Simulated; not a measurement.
# Dielectric response of NaH (001) films, part 3 of 5

Aim: the electronic and static ε of rocksalt NaH (001) from films of several thicknesses in a field.

Plane-wave DFT, PBE, built-in PAW (the session's first sound run).

So far. Step 8 (Field on, atoms free, 6 atoms, field -0.05 V/Å): The dipole is -0.0247 e·Å, and the gap on the mesh 3.197 eV. Step 9 (Response with the atoms relaxed, 6 atoms, units 3): The induced dipole is that of a conductor 7.51 Å thick.

### Step 10. Relaxation, 10 atoms, units 5

This step: plane-wave DFT, PBE, built-in PAW.

System of this step: NaH (001), 5 units. The cell holds 10 atoms: 5 Na and 5 H. Cell: a = 3.451 Å, b = 3.451 Å, c = 27.760 Å, α = 90.0°, β = 90.0°, γ = 90.0°. It derives from NaH (rocksalt NaH). Vacuum lies along c.

The next thickness, treated alike, so that differences show the interior and the faces cancel.

Contents of input.yaml:

```yaml
crystal:
  lattice:
    - [3.45068109, 0.0, 0.0]
    - [0.0, 3.45068109, 0.0]
    - [0.0, 0.0, 27.76]
  atoms:
    - { symbol: Na, position: [0.5, 0.5, 0.3242074928] }
    - { symbol: H, position: [0.0, 0.0, 0.3242074928] }
    - { symbol: Na, position: [0.0, 0.0, 0.4121037464] }
    - { symbol: H, position: [0.5, 0.5, 0.4121037464] }
    - { symbol: Na, position: [0.5, 0.5, 0.5] }
    - { symbol: H, position: [0.0, 0.0, 0.5] }
    - { symbol: Na, position: [0.0, 0.0, 0.5878962536] }
    - { symbol: H, position: [0.5, 0.5, 0.5878962536] }
    - { symbol: Na, position: [0.5, 0.5, 0.6757925072] }
    - { symbol: H, position: [0.0, 0.0, 0.6757925072] }
kpoints:
  mp_grid: { grid: [8, 8, 1] }
hamiltonian:
  xc: pbe
scf:
  occupations: { method: fixed }
  convergence: { dr2_threshold: 1.0e-09 }
efield:
  axis: 3
  dipole_correction: true
  ramp_position: 0.97
  ramp_width: 0.06
relax:
  f_tol: 0.003
  max_steps: 100
output:
  write_potential: true
  write_density: true
  volumetric_format: npy
```

Launch:

```sh
$ dft run input.yaml --threads 8 --pin off --max-ram 12288MiB --backend cpu --events-out ev --progress --plain --runs-dir out
```

Numbers of over 12 decimals in the logs are rounded to 6 here.

Output:

```text
[...]
Crystal: 10 atoms, lattice volume = 330.544 Å³
Basis set: ecut = 420 eV, 6433 PW (Γ), exchange–correlation on 48×48×384 points (8 copies of the dense FFT grid, shifted against one another)
Bands: 35, of which v1, the nominal top of the filled ones, is band 25 counted from 1 (24 counted from 0)
Symmetry: 8 space group operations
k-points: 15 of 64
[...]
- { symbol: H, position: [0, 0.0, 0.326639] }
    - { symbol: Na, position: [0, 0.0, 0.413439] }
    - { symbol: H, position: [0.5, 0.5, 0.413527] }
    - { symbol: Na, position: [0.5, 0.5, 0.500000] }
    - { symbol: H, position: [0, 0.0, 0.500000] }
    - { symbol: Na, position: [0, 0.0, 0.586561] }
    - { symbol: H, position: [0.5, 0.5, 0.586472] }
    - { symbol: Na, position: [0.5, 0.5, 0.672372] }
    - { symbol: H, position: [0, 0.0, 0.673361] }
[key lines of the parts left out:]
SCF converged after 5 iterations
Free energy (F): -7513.087362 eV
Fermi energy:    -1.982818 eV
Dipole field:    D = 0.000000 V/Å  (p = 0.000000 e·Å, saw-weighted, corrected)
Work function:   Φ+ = 4.2226 eV   Φ− = 4.2225 eV
```

Elapsed: 11 s, on 8 threads of Arm Neoverse N1, shared host; peak memory 0.81 GiB; 86 s of CPU time.

Step by step:

```
step  energy less that of the first step (eV)  largest force component (eV/Å)
   1                                   0.0000                          0.0839
   2                                   0.0165                          0.1962
   3                                  -0.0055                          0.0164
   4                                  -0.0060                          0.0046
   5                                  -0.0061                          0.0002
```

Relaxation step 2 was tried and not accepted.

Forces are held to the 8 operations that the run works with; a distortion that breaks them can't arise in this run.

The atoms that moved most (Å):

| atom | dx | dy | dz | length |
| --- | --- | --- | --- | --- |
| Na1 | 0.000 | 0.000 | 0.095 | 0.095 |
| Na9 | 0.000 | 0.000 | -0.095 | 0.095 |
| H10 | 0.000 | 0.000 | -0.067 | 0.067 |
| H2 | 0.000 | 0.000 | 0.067 | 0.067 |
| H8 | 0.000 | 0.000 | -0.040 | 0.040 |
| H4 | 0.000 | 0.000 | 0.040 | 0.040 |
| Na3 | 0.000 | 0.000 | 0.037 | 0.037 |
| Na7 | 0.000 | 0.000 | -0.037 | 0.037 |

The relaxation took 5 steps and lowered the energy by 0.0061 eV; the largest force on the free atoms ends at 2.2e-4 eV/Å.

The gap is 3.33 eV, with the valence edge 4.22 eV and the conduction edge 0.89 eV under the upper vacuum level.

### Step 11. The relaxed film, single point, 10 atoms, units 5

The next thickness, treated alike, so that differences show the interior and the faces cancel.

input.yaml, the sections that differ from step 10:

```yaml
crystal:
  lattice:
    - [3.45068109, 0.0, 0.0]
    - [0.0, 3.45068109, 0.0]
    - [0.0, 0.0, 27.76]
  atoms:
    - { symbol: Na, position: [0.5, 0.5, 0.3276277671] }
    - { symbol: H, position: [0.0, 0.0, 0.3266385976] }
    - { symbol: Na, position: [0.0, 0.0, 0.4134388054] }
    - { symbol: H, position: [0.5, 0.5, 0.413527499] }
    - { symbol: Na, position: [0.5, 0.5, 0.500000001] }
    - { symbol: H, position: [0.0, 0.0, 0.4999999988] }
    - { symbol: Na, position: [0.0, 0.0, 0.5865611968] }
    - { symbol: H, position: [0.5, 0.5, 0.5864724996] }
    - { symbol: Na, position: [0.5, 0.5, 0.6723722335] }
    - { symbol: H, position: [0.0, 0.0, 0.6733614011] }
output:
  eigenvalues: true
  write_potential: true
  write_density: true
  volumetric_format: npy
  elf: true
# kpoints, hamiltonian, scf, efield: as in step 10
# relax: removed
```

Output:

```text
[...]
Crystal: 10 atoms, lattice volume = 330.544 Å³
Basis set: ecut = 420 eV, 6433 PW (Γ)
Bands: 35, of which v1, the nominal top of the filled ones, is band 25 counted from 1 (24 counted from 0)
Symmetry: 8 space group operations
k-points: 15 of 64
[...]
k-point 1: bands = [... 21 lower, -4.8756, -4.1256, -3.2823, -2.5510, 1.5264, 1.5546, 2.6171, 3.0218, ... 6 higher]
  k-point 2: bands = [... 21 lower, -4.4013, -3.7082, -2.9818, -2.4372, 1.9596, 1.9865, 3.0839, 3.1299, ... 6 higher]
  k-point 14: bands = [... 21 lower, -2.2709, -2.2214, -2.0014, -1.9829, 2.5606, 2.5606, 3.0565, 3.0565, ... 6 higher]
[key lines of the parts left out:]
SCF converged after 7 iterations
Free energy (F): -7513.087345 eV
Fermi energy:    -1.982904 eV
Dipole field:    D = 0.000000 V/Å  (p = 0.000000 e·Å, saw-weighted, corrected)
Work function:   Φ+ = 4.2226 eV   Φ− = 4.2225 eV
```

Run time: 3.8 s. Hardware: 8 threads; peak memory 0.82 GiB.

The gap is 3.33 eV, with the valence edge 4.22 eV and the conduction edge 0.89 eV under the upper vacuum level.

### Step 12. Single point, 10 atoms, units 5, field 0.1 V/Å

Changes to input.yaml since step 11:

```diff
@@ -22,3 +22,3 @@
   occupations: { method: fixed }
-  convergence: { dr2_threshold: 1.0e-09 }
+  convergence: { dr2_threshold: 1.0e-10 }
 efield:
@@ -28,4 +28,4 @@
   ramp_width: 0.06
+  amplitude: 0.1
 output:
-  eigenvalues: true
   write_potential: true
@@ -33,2 +33 @@
   volumetric_format: npy
-  elf: true
```

Output:

```text
[...]
Crystal: 10 atoms, lattice volume = 330.544 Å³
Basis set: ecut = 420 eV, 6433 PW (Γ)
Bands: 35, of which v1, the nominal top of the filled ones, is band 25 counted from 1 (24 counted from 0)
Symmetry: 8 space group operations
k-points: 15 of 64
[...]
k-point 0: bands = [... 21 lower, -5.0397, -4.2770, -3.4045, -2.6129, 1.0506, 1.6678, 2.1169, 2.9854, ... 6 higher]
  k-point 1: bands = [... 21 lower, -4.8741, -4.1264, -3.2841, -2.5415, 1.2215, 1.8330, 2.3009, 3.1425, ... 6 higher]
  k-point 2: bands = [... 21 lower, -4.4000, -3.7098, -2.9858, -2.4241, 1.6772, 2.2470, 2.8174, 3.0799, ... 6 higher]
  k-point 14: bands = [... 21 lower, -2.2788, -2.1788, -2.1358, -1.8435, 2.5467, 2.5467, 3.0592, 3.0592, ... 6 higher]
[key lines of the parts left out:]
SCF converged after 11 iterations
Free energy (F): -7513.090248 eV
Fermi energy:    -1.843541 eV
Dipole field:    D = 0.031782 V/Å  (p = 0.058056 e·Å, saw-weighted, corrected)
```

Elapsed: 4.3 s, on 8 threads; peak memory 0.8 GiB; 32 s of CPU time.

The dipole is 0.0581 e·Å, and the gap on the mesh 2.894 eV.

### Step 13. Single point, 10 atoms, units 5, field -0.1 V/Å

Changes to input.yaml since step 12:

```diff
@@ -28,3 +28,3 @@
   ramp_width: 0.06
-  amplitude: 0.1
+  amplitude: -0.1
 output:
```

Output:

```text
[...]
Crystal: 10 atoms, lattice volume = 330.544 Å³
Basis set: ecut = 420 eV, 6433 PW (Γ)
Bands: 35, of which v1, the nominal top of the filled ones, is band 25 counted from 1 (24 counted from 0)
Symmetry: 8 space group operations
k-points: 15 of 64
[...]
k-point 0: bands = [... 21 lower, -5.0397, -4.2770, -3.4045, -2.6129, 1.0505, 1.6678, 2.1169, 2.9854, ... 6 higher]
  k-point 1: bands = [... 21 lower, -4.8741, -4.1264, -3.2841, -2.5415, 1.2215, 1.8330, 2.3009, 3.1425, ... 6 higher]
  k-point 2: bands = [... 21 lower, -4.4000, -3.7098, -2.9858, -2.4241, 1.6772, 2.2470, 2.8174, 3.0799, ... 6 higher]
  k-point 14: bands = [... 21 lower, -2.2788, -2.1788, -2.1358, -1.8435, 2.5467, 2.5467, 3.0592, 3.0592, ... 6 higher]
[key lines of the parts left out:]
SCF converged after 11 iterations
Free energy (F): -7513.090248 eV
Fermi energy:    -1.843539 eV
Dipole field:    D = -0.031782 V/Å  (p = -0.058057 e·Å, saw-weighted, corrected)
```

Elapsed: 4.2 s, on 8 threads; peak memory 0.79 GiB.

The dipole is -0.0581 e·Å, and the gap on the mesh 2.894 eV.

### Step 14. Response with the atoms held, 10 atoms, units 5

This step: plane-wave DFT, PBE, built-in PAW; response to a field along the normal, atoms held.

Local field over the applied field, running mean. From the potentials at -0.1 and 0.1 V/Å; running mean over 2.44 Å, taken twice. The local field over applied field by z:

```
z (Å)  local field over applied field
    5                           0.988
    6                           0.937
    7                           0.781
    8                           0.538
    9                           0.352
   10                           0.300
   11                           0.311
   12                           0.319
   13                           0.321
   14                           0.322
   15                           0.321
   16                           0.318
   17                           0.308
   18                           0.303
   19                           0.385
   20                           0.597
   21                           0.830
   22                           0.957
   23                           0.992
```

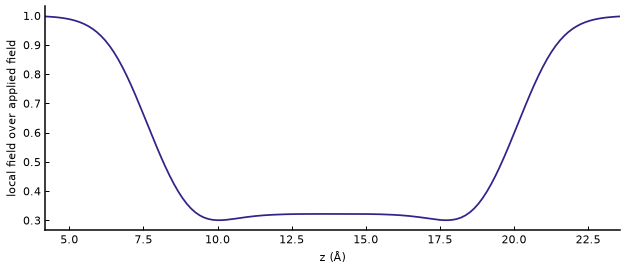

Local field over applied field, plotted against z.

The induced dipole is that of a conductor 8.82 Å thick.

### Step 15. Relaxing in the field, 10 atoms, units 5, field 0.05 V/Å

This step: plane-wave DFT, PBE, built-in PAW.

The same pair of relaxations in the field for this thickness.

Changes to input.yaml since step 13:

```diff
@@ -28,3 +28,6 @@
   ramp_width: 0.06
-  amplitude: -0.1
+  amplitude: 0.05
+relax:
+  f_tol: 0.0006
+  max_steps: 70
 output:
```

Output:

```text
[...]
Crystal: 10 atoms, lattice volume = 330.544 Å³
Basis set: ecut = 420 eV, 6433 PW (Γ), exchange–correlation on 48×48×384 points (8 copies of the dense FFT grid, shifted against one another)
Bands: 35, of which v1, the nominal top of the filled ones, is band 25 counted from 1 (24 counted from 0)
Symmetry: 8 space group operations
k-points: 15 of 64
[...]
- { symbol: Na, position: [0.5, 0.5, 0.327749] }
    - { symbol: H, position: [0, 0.0, 0.326482] }
    - { symbol: Na, position: [0, 0.0, 0.413527] }
    - { symbol: H, position: [0.5, 0.5, 0.413444] }
    - { symbol: Na, position: [0.5, 0.5, 0.500110] }
    - { symbol: H, position: [0, 0.0, 0.499900] }
    - { symbol: Na, position: [0, 0.0, 0.586661] }
    - { symbol: H, position: [0.5, 0.5, 0.586397] }
    - { symbol: Na, position: [0.5, 0.5, 0.672513] }
    - { symbol: H, position: [0, 0.0, 0.673217] }
[key lines of the parts left out:]
SCF converged after 5 iterations
Free energy (F): -7513.088332 eV
Fermi energy:    -1.970498 eV
Dipole field:    D = 0.021247 V/Å  (p = 0.038811 e·Å, saw-weighted, corrected)
```

Wall time 9.8 s (8 threads); peak memory 0.8 GiB; 73 s of CPU time.

No atom moved by 0.005 Å in the relaxation.

The relaxation took 4 steps and lowered the energy by 2.4e-4 eV; the largest force on the free atoms ends at 5.6e-4 eV/Å.

The dipole is 0.0388 e·Å, and the gap on the mesh 3.256 eV.

### Step 16. Field on, atoms free, 10 atoms, units 5, field -0.05 V/Å

The opposite sign, again from the field-free geometry; the difference of the two cancels what relaxes without a field.

Changes to input.yaml since step 15:

```diff
@@ -28,3 +28,3 @@
   ramp_width: 0.06
-  amplitude: 0.05
+  amplitude: -0.05
 relax:
```

Output:

```text
[...]
Crystal: 10 atoms, lattice volume = 330.544 Å³
Basis set: ecut = 420 eV, 6433 PW (Γ), exchange–correlation on 48×48×384 points (8 copies of the dense FFT grid, shifted against one another)
Bands: 35, of which v1, the nominal top of the filled ones, is band 25 counted from 1 (24 counted from 0)
Symmetry: 8 space group operations
k-points: 15 of 64
[...]
- { symbol: Na, position: [0.5, 0.5, 0.327492] }
    - { symbol: H, position: [0, 0.0, 0.326783] }
    - { symbol: Na, position: [0, 0.0, 0.413332] }
    - { symbol: H, position: [0.5, 0.5, 0.413605] }
    - { symbol: Na, position: [0.5, 0.5, 0.499896] }
    - { symbol: H, position: [0, 0.0, 0.500095] }
    - { symbol: Na, position: [0, 0.0, 0.586466] }
    - { symbol: H, position: [0.5, 0.5, 0.586557] }
    - { symbol: Na, position: [0.5, 0.5, 0.672255] }
    - { symbol: H, position: [0, 0.0, 0.673519] }
[key lines of the parts left out:]
SCF converged after 5 iterations
Free energy (F): -7513.088332 eV
Fermi energy:    -1.970646 eV
Dipole field:    D = -0.021231 V/Å  (p = -0.038783 e·Å, saw-weighted, corrected)
```

Elapsed: 9.7 s, on 8 threads; peak memory 0.79 GiB; 72 s of CPU time.

No atom moved by 0.005 Å in the relaxation.

The relaxation took 4 steps and lowered the energy by 2.4e-4 eV; the largest force on the free atoms ends at 2.0e-4 eV/Å.

The dipole is -0.0388 e·Å, and the gap on the mesh 3.256 eV.

### Step 17. Response with the atoms relaxed, 10 atoms, units 5

This step: plane-wave DFT, PBE, built-in PAW; response to a field along the normal, atoms relaxed.

Local field over the applied field, running mean. From the potentials at -0.05 and 0.05 V/Å; running mean over 2.44 Å, taken twice. Table of local field over applied field by z:

```
z (Å)  local field over applied field
    5                           0.990
    6                           0.946
    7                           0.757
    8                           0.357
    9                          0.0348
   10                          0.0310
   11                          0.0987
   12                           0.128
   13                           0.109
   14                          0.0974
   15                           0.113
   16                           0.128
   17                          0.0839
   18                          0.0131
   19                          0.0942
   20                           0.449
   21                           0.836
   22                           0.962
   23                           0.993
```

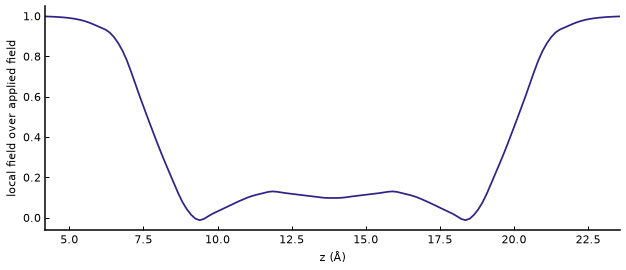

Local field over applied field against z.

The induced dipole is that of a conductor 11.79 Å thick.

### Step 18. Relaxing the film, 16 atoms, units 8

This step: plane-wave DFT, PBE, built-in PAW.

System of this step: NaH (001), 8 units. The cell holds 16 atoms: 8 Na and 8 H. Its edges and angles: a = 3.451 Å, b = 3.451 Å, c = 35.080 Å, α = 90.0°, β = 90.0°, γ = 90.0°. It derives from NaH (rocksalt NaH). Vacuum lies along c.

The next thickness, treated alike, so that differences show the interior and the faces cancel.

Contents of input.yaml:

```yaml
crystal:
  lattice:
    - [3.45068109, 0.0, 0.0]
    - [0.0, 3.45068109, 0.0]
    - [0.0, 0.0, 35.08]
  atoms:
    - { symbol: Na, position: [0.5, 0.5, 0.2565564424] }
    - { symbol: H, position: [0.0, 0.0, 0.2565564424] }
    - { symbol: Na, position: [0.0, 0.0, 0.3261117446] }
    - { symbol: H, position: [0.5, 0.5, 0.3261117446] }
    - { symbol: Na, position: [0.5, 0.5, 0.3956670468] }
    - { symbol: H, position: [0.0, 0.0, 0.3956670468] }
    - { symbol: Na, position: [0.0, 0.0, 0.4652223489] }
    - { symbol: H, position: [0.5, 0.5, 0.4652223489] }
    - { symbol: Na, position: [0.5, 0.5, 0.5347776511] }
    - { symbol: H, position: [0.0, 0.0, 0.5347776511] }
    - { symbol: Na, position: [0.0, 0.0, 0.6043329532] }
    - { symbol: H, position: [0.5, 0.5, 0.6043329532] }
    - { symbol: Na, position: [0.5, 0.5, 0.6738882554] }
    - { symbol: H, position: [0.0, 0.0, 0.6738882554] }
    - { symbol: Na, position: [0.0, 0.0, 0.7434435576] }
    - { symbol: H, position: [0.5, 0.5, 0.7434435576] }
kpoints:
  mp_grid: { grid: [8, 8, 1] }
hamiltonian:
  xc: pbe
scf:
  occupations: { method: fixed }
  convergence: { dr2_threshold: 1.0e-09 }
efield:
  axis: 3
  dipole_correction: true
  ramp_position: 0.97
  ramp_width: 0.06
relax:
  f_tol: 0.003
  max_steps: 100
output:
  write_potential: true
  write_density: true
  volumetric_format: npy
```

Output:

```text
[...]
Crystal: 16 atoms, lattice volume = 417.705 Å³
Basis set: ecut = 420 eV, 8145 PW (Γ), exchange–correlation on 48×48×480 points (8 copies of the dense FFT grid, shifted against one another)
Bands: 56, of which v1, the nominal top of the filled ones, is band 40 counted from 1 (39 counted from 0)
Symmetry: 8 space group operations
k-points: 15 of 64
[...]
- { symbol: H, position: [0.5, 0.5, 0.465773] }
    - { symbol: Na, position: [0.5, 0.5, 0.534224] }
    - { symbol: H, position: [0, 0.0, 0.534227] }
    - { symbol: Na, position: [0, 0.0, 0.602716] }
    - { symbol: H, position: [0.5, 0.5, 0.602720] }
    - { symbol: Na, position: [0.5, 0.5, 0.671198] }
    - { symbol: H, position: [0, 0.0, 0.671121] }
    - { symbol: Na, position: [0, 0.0, 0.739080] }
    - { symbol: H, position: [0.5, 0.5, 0.739898] }
[key lines of the parts left out:]
SCF converged after 7 iterations
Free energy (F): -12021.126609 eV
Fermi energy:    -1.402460 eV
Dipole field:    D = 0.000000 V/Å  (p = 0.000000 e·Å, saw-weighted, corrected)
Work function:   Φ+ = 4.2344 eV   Φ− = 4.2343 eV
```

Run time: 25 s. Hardware: 8 threads; peak memory 1.2 GiB.

Relaxation path:

```
step  energy less that of the first step (eV)  largest force component (eV/Å)
   1                                   0.0000                          0.0839
   2                                   0.0179                          0.1993
   3                                  -0.0065                          0.0164
   4                                  -0.0087                          0.0118
   5                                  -0.0089                          0.0025
```

Relaxation step 2 was tried and not accepted.

Forces are held to the 8 operations that the run works with; a distortion that breaks them can't arise in this run.

The atoms that moved most (Å):

```
atom     dx     dy      dz  length
Na15  0.000  0.000  -0.153   0.153
 Na1  0.000  0.000   0.153   0.153
 H16  0.000  0.000  -0.124   0.124
  H2  0.000  0.000   0.124   0.124
  H4  0.000  0.000   0.097   0.097
 H14  0.000  0.000  -0.097   0.097
 Na3  0.000  0.000   0.094   0.094
Na13  0.000  0.000  -0.094   0.094
```

Running mean over 2.44 Å of the planar mean; the ramp of the sawtooth is left out. Electron's electrostatic potential energy less the highest filled level against z:

```
z (Å)  electron's electrostatic potential energy less the highest filled level (eV)
    4                                                                          4.23
    6                                                                          4.22
    8                                                                          1.84
   10                                                                        0.0174
   12                                                                         0.136
   14                                                                         0.150
   16                                                                         0.143
   18                                                                        0.0952
   20                                                                        0.0195
   22                                                                        0.0710
   24                                                                         0.123
   26                                                                         0.190
   28                                                                          3.99
   30                                                                          4.23
```

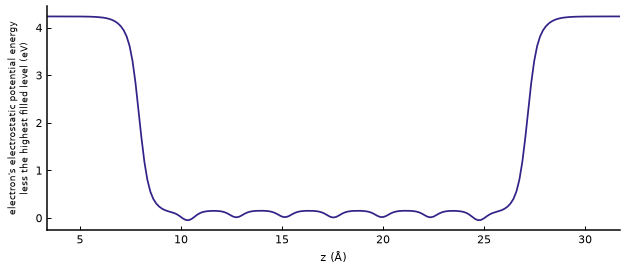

Electron's electrostatic potential energy less the highest filled level against z.

The relaxation took 5 steps and lowered the energy by 0.0089 eV; the largest force on the free atoms ends at 0.0025 eV/Å.

The gap is 3.36 eV, with the valence edge 4.23 eV and the conduction edge 0.87 eV under the upper vacuum level.

(Part 3 of 5 ends here.)

[Logs are printed without paths, hosts, clocks, repeated set-up lines and the standing remarks that a program may print on its own settings, such as how far it seeks lower states.]

[Hosts, paths, dates, database ids (printed as entryN), source tags and the programs' standing remarks are cut or masked in the printed files.]

[Maps of the electrostatic potential energy from the program leave out the sawtooth potential of an applied field or a dipole correction, so their vacuum need not be flat; planar profiles and work functions include it.]
